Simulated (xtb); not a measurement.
# Run report: ZnBH2O3F, calculation of the molecule and its ions

System: ZnBH2O3F, SMILES OB(O)[O][Zn][F].
Method: GFN2-xTB (xtb 6.7.1).

The geometry comes from this level: PBE0-D4/def2-TZVP.

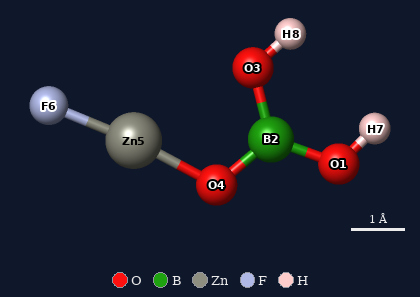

**Figure 1.** The structure as given in the input (ball-and-stick view, seen on its broad side; atoms are numbered from 1 in the order of the input). Sticks mark near contacts.

**Input file (mol.coord)**
```
$coord
     -0.479234545205     -3.805341497159      0.128123431250  o
     -0.332213852709     -1.226432254882      0.083147949484  b
      1.885568727152      0.113194594865     -0.431991392089  o
     -2.393527109451      0.187271858950      0.550855165328  o
     -1.730989130157      3.487678535609      0.380401868887  zn
     -1.403499592760      6.758038566887      0.285915562656  f
      1.061648136815     -4.684253117722     -0.223932545768  h
      3.392247366316     -0.830156686548     -0.772331067135  h
$end
```

**File .CHRG**
```
0
```

**File .UHF**
```
0
```

Hardware: 1 thread of Arm Neoverse N1, 98 GiB of memory available, shared host.

Command:
```bash
xtb mol.coord --gfn2 --pop --vomega > out.txt 2> xtb.err
```

**Log**
```
* xtb version 6.7.1
   ID    Z sym.   atoms
    1    8 o      1, 3, 4
    2    5 b      2
    3   30 zn     5
    4    9 f      6
    5    1 h      7, 8

           -------------------------------------------------
          |                Calculation Setup                |
           -------------------------------------------------

          program call               : xtb mol.coord --gfn2 --pop --vomega
          coordinate file            : mol.coord
          omp threads                :                     1

molecular fragmentation (1/2 indicates fragments):
11111211
# atoms in fragment 1/2:     7     1
 fragment masses (1/2) :      126.20       19.00
CMA distance (Bohr)    :   5.559
constraining FC (au)   :  0.0500

           -------------------------------------------------
          |                 G F N 2 - x T B                 |
           -------------------------------------------------

      * Hamiltonian:
        H0-scaling (s, p, d)           1.850000    2.230000    2.230000
        zeta-weighting                 0.500000
      * Dispersion:
        s8                             2.700000
        a1                             0.520000
        a2                             5.000000
        s9                             5.000000
      * Repulsion:
        kExp                           1.500000    1.000000
        rExp                           1.000000
      * Coulomb:
        alpha                          2.000000
        third order                    shell-resolved
        anisotropic                    true
        a3                             3.000000
        a5                             4.000000
        cn-shift                       1.200000
        cn-exp                         4.000000
        max-rad                        5.000000

          ...................................................
          :                      SETUP                      :
          :.................................................:
          :  # basis functions                  26          :
          :  # atomic orbitals                  26          :
          :  # shells                           14          :
          :  # electrons                        32          :
          :  max. iterations                   250          :
          :  Hamiltonian                  GFN2-xTB          :
          :  restarted?                      false          :
          :  GBSA solvation                  false          :
          :  PC potential                    false          :
          :  electronic temp.          300.0000000     K    :
          :  accuracy                    1.0000000          :
          :  -> integral cutoff          0.2500000E+02      :
          :  -> integral neglect         0.1000000E-07      :
          :  -> SCF convergence          0.1000000E-05 Eh   :
          :  -> wf. convergence          0.1000000E-03 e    :
          :  Broyden damping             0.4000000          :
          :  net charge                          0          :
          :  unpaired electrons                  0          :
          ...................................................

 iter      E             dE          RMSdq      gap      omega  full diag
   1    -19.7477496 -0.197477E+02  0.131E+01    3.86       0.0  T
   2    -19.9310130 -0.183263E+00  0.624E+00    4.70       1.0  T
   3    -19.9168907  0.141223E-01  0.269E+00    3.74       1.0  T
   4    -19.9380110 -0.211203E-01  0.161E+00    4.87       1.0  T
   5    -19.9615622 -0.235512E-01  0.547E-01    4.29       1.0  T
   6    -19.9616819 -0.119755E-03  0.273E-01    4.39       1.0  T
   7    -19.9621747 -0.492732E-03  0.714E-02    4.33       1.0  T
   8    -19.9621897 -0.150478E-04  0.184E-02    4.33       1.9  T
   9    -19.9621910 -0.126528E-05  0.784E-03    4.33       4.5  T
  10    -19.9621911 -0.142403E-06  0.243E-03    4.33      14.6  T
  11    -19.9621911 -0.263280E-08  0.872E-04    4.33      40.5  T
  12    -19.9621911 -0.686959E-08  0.283E-04    4.33     125.1  T

   *** convergence criteria satisfied after 12 iterations ***

         #    Occupation            Energy/Eh            Energy/eV
      -------------------------------------------------------------
         1        2.0000           -0.7995338             -21.7564
       ...           ...                  ...                  ...
        10        2.0000           -0.5119531             -13.9310
        11        2.0000           -0.5049641             -13.7408
        12        2.0000           -0.4925290             -13.4024
        13        2.0000           -0.4901174             -13.3368
        14        2.0000           -0.4869201             -13.2498
        15        2.0000           -0.4807710             -13.0824
        16        2.0000           -0.4761758             -12.9574 (HOMO)
        17                         -0.3169945              -8.6259 (LUMO)
        18                         -0.1616070              -4.3976
        19                         -0.1048511              -2.8531
        20                         -0.0655101              -1.7826
        21                          0.0515248               1.4021
       ...                                ...                  ...
        26                          0.6926550              18.8481
      -------------------------------------------------------------
                  HL-Gap            0.1591812 Eh            4.3315 eV
             Fermi-level           -0.3965852 Eh          -10.7916 eV

 SCC (total)                   0 d,  0 h,  0 min,  0.006 sec
 SCC setup                      ...        0 min,  0.000 sec (  1.541%)
 Dispersion                     ...        0 min,  0.000 sec (  0.635%)
 classical contributions        ...        0 min,  0.000 sec (  0.150%)
 integral evaluation            ...        0 min,  0.001 sec ( 11.807%)
 iterations                     ...        0 min,  0.003 sec ( 58.047%)
 molecular gradient             ...        0 min,  0.001 sec ( 26.204%)
 printout                       ...        0 min,  0.000 sec (  1.370%)

         :::::::::::::::::::::::::::::::::::::::::::::::::::::
         ::                     SUMMARY                     ::
         :::::::::::::::::::::::::::::::::::::::::::::::::::::
         :: total energy             -19.886557215196 Eh    ::
         :: gradient norm              0.027113356972 Eh/a0 ::
         :: HOMO-LUMO gap              4.331541998862 eV    ::
         ::.................................................::
         :: SCC energy               -19.962192484138 Eh    ::
         :: -> isotropic ES            0.188945728374 Eh    ::
         :: -> anisotropic ES          0.002077173637 Eh    ::
         :: -> anisotropic XC         -0.005258089887 Eh    ::
         :: -> dispersion             -0.003691938843 Eh    ::
         :: repulsion energy           0.075635268942 Eh    ::
         :: add. restraining           0.000000000000 Eh    ::
         :: total charge               0.000000000000 e     ::
         :::::::::::::::::::::::::::::::::::::::::::::::::::::

           -------------------------------------------------
          |        vertical delta SCC IP calculation        |
           -------------------------------------------------

 iter      E             dE          RMSdq      gap      omega  full diag
   1    -19.3368604 -0.193369E+02  0.246E+00    4.33       0.0  T
   2    -19.2568019  0.800585E-01  0.377E+00    3.84       1.0  T
   3    -19.3056078 -0.488060E-01  0.216E+00    4.42       1.0  T
   4    -19.3243711 -0.187633E-01  0.195E+00    4.29       1.0  T
   5    -19.3219122  0.245892E-02  0.198E+00    4.30       1.0  T
   6    -19.3411545 -0.192423E-01  0.165E+00    4.52       1.0  T
   7    -19.3489547 -0.780024E-02  0.136E+00    4.44       1.0  T
   8    -19.3579015 -0.894674E-02  0.852E-01    4.44       1.0  T
   9    -19.3610656 -0.316410E-02  0.420E-01    4.31       1.0  T
  10    -19.3610548  0.107592E-04  0.355E-01    4.37       1.0  T
  11    -19.3562068  0.484803E-02  0.785E-01    4.38       1.0  T
  12    -19.3567245 -0.517771E-03  0.747E-01    4.38       1.0  T
  13    -19.3622433 -0.551873E-02  0.727E-02    4.40       1.0  T
  14    -19.3614362  0.807054E-03  0.275E-01    4.39       1.0  T
  15    -19.3622704 -0.834179E-03  0.220E-02    4.40       1.6  T
  16    -19.3622620  0.841885E-05  0.315E-02    4.40       1.1  T
  17    -19.3622609  0.105928E-05  0.300E-02    4.40       1.2  T
  18    -19.3622706 -0.967494E-05  0.216E-03    4.40      16.4  T
  19    -19.3622706 -0.998698E-08  0.133E-03    4.40      26.5  T
  20    -19.3622705  0.141941E-06  0.416E-03    4.40       8.5  T
  21    -19.3622706 -0.151093E-06  0.666E-04    4.40      53.1  T
  22    -19.3622706  0.417891E-09  0.694E-04    4.40      50.9  T
     SCC iter.                  ...        0 min,  0.005 sec
     gradient                   ...        0 min,  0.001 sec
------------------------------------------------------------------------
empirical IP shift (eV):    4.8455
delta SCC IP (eV):   11.4792
------------------------------------------------------------------------
           -------------------------------------------------
          |        vertical delta SCC EA calculation        |
           -------------------------------------------------

 iter      E             dE          RMSdq      gap      omega  full diag
   1    -20.0573763 -0.200574E+02  0.691E+00    4.38       0.0  T
   2    -20.1143582 -0.569818E-01  0.545E+00    1.92       1.0  T
   3    -20.1216221 -0.726392E-02  0.173E+00    1.98       1.0  T
   4    -20.1228763 -0.125417E-02  0.120E+00    1.43       1.0  T
   5    -20.1233816 -0.505325E-03  0.245E-01    1.68       1.0  T
   6    -20.1234167 -0.351049E-04  0.133E-01    1.66       1.0  T
   7    -20.1234500 -0.332938E-04  0.410E-02    1.70       1.0  T
   8    -20.1234503 -0.327461E-06  0.689E-03    1.70       5.1  T
   9    -20.1234503 -0.354544E-07  0.262E-03    1.70      13.5  T
  10    -20.1234503 -0.295321E-08  0.669E-04    1.70      52.9  T
  11    -20.1234503 -0.582919E-09  0.125E-04    1.70     281.9  T
     SCC iter.                  ...        0 min,  0.002 sec
     gradient                   ...        0 min,  0.001 sec
------------------------------------------------------------------------
empirical EA shift (eV):    4.8455
delta SCC EA (eV):   -0.4574
------------------------------------------------------------------------

------------------------------------------------------------------------
Calculation of global electrophilicity index (IP+EA)²/(8·(IP-EA))
Global electrophilicity index (eV):    1.2721
------------------------------------------------------------------------
           -------------------------------------------------
          |                Property Printout                |
           -------------------------------------------------

    * Orbital Energies and Occupations

         #    Occupation            Energy/Eh            Energy/eV
      -------------------------------------------------------------
         1        2.0000           -0.5382347             -14.6461
       ...           ...                  ...                  ...
         5        2.0000           -0.4197047             -11.4207
         6        2.0000           -0.4132886             -11.2462
         7        2.0000           -0.3729238             -10.1478
         8        2.0000           -0.3440840              -9.3630
         9        2.0000           -0.3081212              -8.3844
        10        2.0000           -0.3007820              -8.1847
        11        2.0000           -0.2891524              -7.8682
        12        2.0000           -0.2382038              -6.4819
        13        2.0000           -0.2297797              -6.2526
        14        2.0000           -0.2157409              -5.8706
        15        2.0000           -0.2152874              -5.8583
        16        2.0000           -0.2092299              -5.6934
        17        1.0000            0.0034230               0.0931 (HOMO)
        18                          0.0659304               1.7941 (LUMO)
        19                          0.1754179               4.7734
        20                          0.1989704               5.4143
        21                          0.2435995               6.6287
        22                          0.3073395               8.3631
        23                          0.4595198              12.5042
        24                          0.6642670              18.0756
        25                          0.7434988              20.2316
        26                          0.9732719              26.4841
      -------------------------------------------------------------
                  HL-Gap            0.0625074 Eh            1.7009 eV
             Fermi-level           -0.0341134 Eh           -0.9283 eV

     #   Z          covCN         q      C6AA      α(0)
     1   8          1.593    -0.546    23.944     6.604
     2   5          2.633     0.553    14.343     6.396
     3   8          1.627    -0.542    23.823     6.588
     4   8          1.522    -0.635    26.128     6.894
     5  30          1.715     0.263   122.048    21.581
     6   9          0.674    -0.588    16.162     4.746
     7   1          0.806     0.254     0.879     1.472
     8   1          0.806     0.241     0.928     1.513

 Mol. C6AA /au·bohr⁶  :       1233.811629
 Mol. C8AA /au·bohr⁸  :      43452.005718
 Mol. α(0) /au        :         55.794099

Wiberg/Mayer (AO) data.
largest (>0.10) Wiberg bond orders for each atom

 ---------------------------------------------------------------------------
     #   Z sym  total        # sym  WBO       # sym  WBO       # sym  WBO
 ---------------------------------------------------------------------------
     1   8      2.016 --     2      1.005     7      0.909
     2   5      3.343 --     4      1.357     1      1.005     3      0.954
     3   8      2.040 --     2      0.954     8      0.907
     4   8      2.008 --     2      1.357     5      0.465
     5  30      1.257 --     6      0.672     4      0.465
     6   9      0.720 --     5      0.672
     7   1      0.935 --     1      0.909
     8   1      0.942 --     3      0.907
 ---------------------------------------------------------------------------

Topologies differ in total number of bonds
Writing topology from bond orders to xtbtopo.mol

molecular dipole:
                 x           y           z       tot (Debye)
 q only:        2.034      -3.227      -0.451
   full:        2.713      -3.893      -0.605      12.159
molecular quadrupole (traceless):
                xx          xy          yy          xz          yz          zz
 q only:        9.661       2.174     -23.498       1.001      -0.294      13.837
  q+dip:       10.925       2.378     -27.358       1.326      -0.311      16.433
   full:       10.632       1.398     -27.147       1.422      -0.085      16.515

           -------------------------------------------------
          | TOTAL ENERGY              -20.047816437843 Eh   |
          | GRADIENT NORM               0.136278989406 Eh/α |
          | HOMO-LUMO GAP               1.700912549682 eV   |
           -------------------------------------------------

------------------------------------------------------------------------
------------------------------------------------------------------------
 total:
 *  cpu-time:     0 d,  0 h,  0 min,  0.027 sec
 * ratio c/w:     1.000 speedup
 SCF:
 *  cpu-time:     0 d,  0 h,  0 min,  0.017 sec
 * ratio c/w:     0.999 speedup
```

**Standard error**
```
normal termination of xtb
```

**Results in brief**

```json
{"quantity": "outcome", "value": "converged"}
{"quantity": "electrons treated", "value": "32"}
{"quantity": "total energy", "value": "−19.886557 hartree"}
{"quantity": "dispersion energy", "value": "−0.003692 hartree"}
{"quantity": "basis functions", "value": "26"}
{"quantity": "peak memory", "value": "0.072 GiB"}
```
